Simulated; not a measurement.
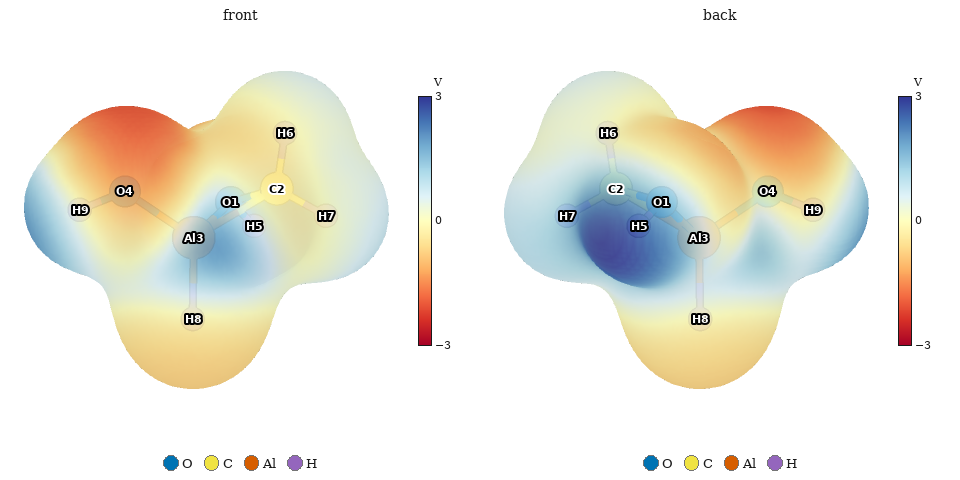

Figure 1: CH5AlO2. The molecular electrostatic potential painted on the density surface at 0.002 e/bohr³, seen from the front and from behind; the colour scale runs from red (negative) to blue (positive).

Method: UKS B3LYP/def2-SVP.

Input

```
crystal:
  periodic: [false, false, false]
  atoms:
    - { symbol: O, position_ang: [-0.4451, 1.1052, -1.2127] }
    - { symbol: C, position_ang: [0.5977, 0.3639, -0.8419] }
    - { symbol: Al, position_ang: [0.1072, -0.7389, 0.7439] }
    - { symbol: O, position_ang: [-0.3322, 0.0847, 2.3043] }
    - { symbol: H, position_ang: [-1.1259, 0.5339, -1.7028] }
    - { symbol: H, position_ang: [1.4445, 1.0495, -0.5689] }
    - { symbol: H, position_ang: [0.954, -0.289, -1.6731] }
    - { symbol: H, position_ang: [0.2742, -2.3152, 0.6747] }
    - { symbol: H, position_ang: [-1.386, 0.1595, 2.2594] }
magnetization:
  spin_polarized: true
basis:
  gaussian: { orbitals: def2-SVP }
hamiltonian:
  xc: b3lyp
relax:
  f_tol: 0.02
  max_steps: 50
output:
  orbitals: {}
```

Command:

```sh
dft run input.yaml --threads 2 --pin off --max-ram 3072MiB --backend cpu --events-out ev --progress --plain --runs-dir out
```

The fields are those of the run's last geometry, not of the input's.

Describe the electrostatic potential map.

Answer. The most negative region (about −2.0 V) lies over O4, the most positive (about +2.9 V) over H5. O4 is a likely acceptor of a hydrogen bond.

Timing: the B3LYP/def2-SVP relaxation behind this (9 atoms in its input) needed 48 s of wall time on 2 threads of Arm Neoverse V1, with a peak memory of 0.22 GiB. The host was shared with other jobs. The program was a development build.
